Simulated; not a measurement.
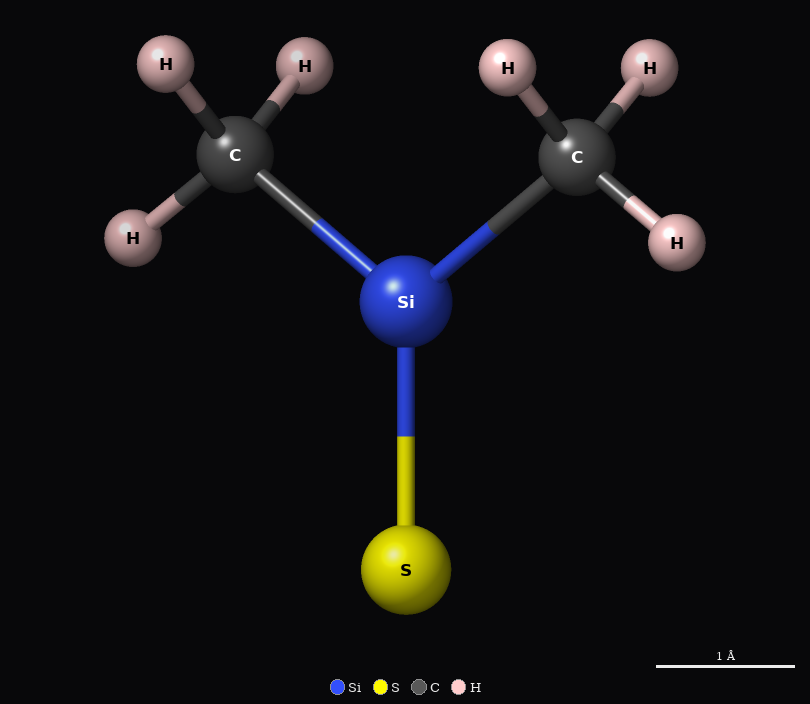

The geometry was computed by an optimisation with PBE0-D4/def2-TZVP.

> Count the atoms of each element.

C₂H₆SSi, 10 atoms: 2 carbon, 6 hydrogen, 1 sulfur and 1 silicon.

> Count the bonded pairs by element.

6 C–H, 2 C–Si, 1 S–Si. Sticks follow a distance rule.

Timing: the PBE0-D4/def2-TZVP relaxation behind this (10 atoms in its input) took 8.5 s (wall time) on 4 threads of Arm Neoverse V1. The host was shared with other jobs. The program was a development build.
